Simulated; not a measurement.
# A thicker film of RbCl (110) from two thinner ones

In a field along its normal an insulating film takes a dipole p. Written as a length, p/(ε₀AE), it should grow by 1 − 1/ε for each ångström added.

How it was computed: unnamed code, plane waves with PAW datasets (the program's set soft_2), PBE; rocksalt films relaxed at a bulk in-plane lattice constant near the measured one, then held in weak fields of both signs with a dipole correction (A is the cell's area, E the outer field).

| run | distance between the outer atoms (Å) | p/(ε₀AE) (Å) |
| --- | --- | --- |
| 5 units | 9.450 | 7.090 |
| 8 units | 16.657 | 11.171 |
| 12 units | 26.271 | ? |

**Question.** What value belongs in the row marked “?”, and how far can the other rows tell?

Two rows fix a line: slope = (11.171 − 7.090) / (16.657 − 9.450) = 0.5663, intercept 1.7383. That slope means ε = 1/(1 − 0.5663) = 2.31. At 26.271 it gives 0.5663 × 26.271 + 1.7383 = 16.616 Å, beyond the rows fitted. Rounding of the rows alone allows about ±0.003 Å there; two rows can't show whether the line holds.

The run itself gives 16.615 Å: a miss of −0.001 Å, or 0.0 % of the value. The length is met to within 1 %, though ε is more sensitive than the length: the two thickest films give ε = 2.31.

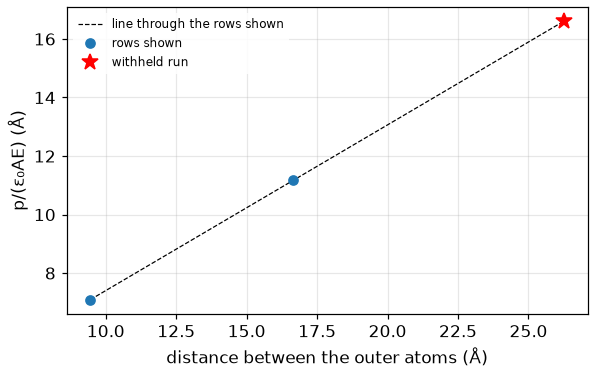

The fit and the withheld run.

Caveats: This is the electronic response alone. A unit is one step of the cut along the normal (a plane, a pair of planes or a cell), and the layers relax along it, away from their bulk spacing where the functional's lattice constant differs from the one held.

Wall times in the study that this comes from, which may hold more runs than are used here (RbCl), all on 4 threads of Arm Neoverse V1, shared host:

| run | level | atoms | k-mesh | cutoff | runs | wall time |
| --- | --- | --- | --- | --- | --- | --- |
| relaxation of atoms | PBE | 10 | 6×4×1 | 420 eV | 3 | 42 to 44 s each |
| SCF | PBE | 10 | 6×4×1 | 420 eV | 3 | 16 to 19 s each |
| relaxation of atoms | PBE | 16 | 6×4×1 | 420 eV | 1 | 1.9 min |
| SCF | PBE | 16 | 6×4×1 | 420 eV | 3 | 39 to 45 s each |
| relaxation of atoms | PBE | 24 | 6×4×1 | 420 eV | 3 | 3 to 4.5 min each |
| SCF and DOS | PBE | 24 | 6×4×1 | 420 eV | 1 | 89 s |
| SCF | PBE | 24 | 6×4×1 | 420 eV | 2 | 98 s each |
| SCF and bands | PBE | 2 | 8×8×8 | 420 eV | 1 | 0.94 s |
| align-bands (post-processing) | PBE | 24 | – | – | 2 | 0.07 to 0.09 s each |
| SCF | HSE06 | 2 | 6×6×6 | 420 eV | 1 | 8.5 s |
